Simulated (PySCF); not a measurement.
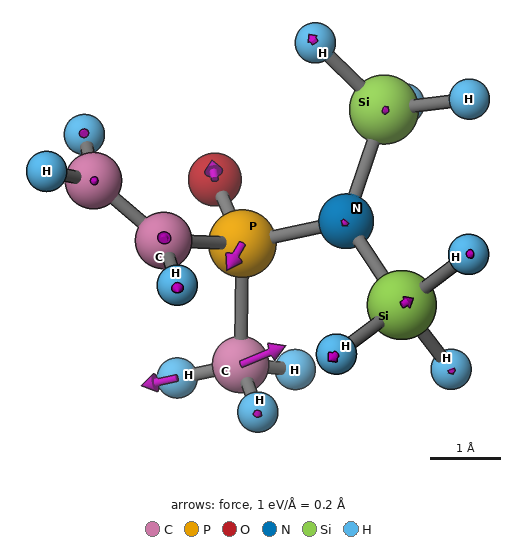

Starting geometry of C3H12NOPSi2 with the computed forces as purple arrows. A ball-and-stick model, seen face on.

The start comes from GFN2-xTB. Its atoms were then displaced at random by about 0.01 Å.

Level of theory: PBE0-D3(BJ)/def2-SVP geometry optimisation, gas phase (PySCF). 

Question: What follows when this structure is relaxed?

Answer: It isn't relaxed: the largest force vector, on a C atom, is 3.71 eV/Å. The final displacements have little in common with the starting forces (cosine between the two patterns 0.03). An H atom moves most after the best rigid fit: 1.00 Å. Largest moves by element: H 1.00 Å, Si 0.31 Å, O 0.25 Å, C 0.19 Å, P 0.10 Å, N 0.07 Å. Some distances before and after: C–H 1.027 → 1.099 Å, H–Si 1.444 → 1.495 Å, N–Si 1.748 → 1.781 Å, O–P 1.468 → 1.500 Å. Among the angles between lasting bonds that change: Si–N–Si 128.5° → 120.8°, P–N–Si 119.8° → 127.3°, N–Si–H 105.3° → 111.5°. Among other motions, groups turn about N–Si by about 40°. After 17 geometry steps the energy has fallen by 38.3 kJ/mol. The run took 6.8 min on 1 thread of Arm Neoverse V1, on a shared host.
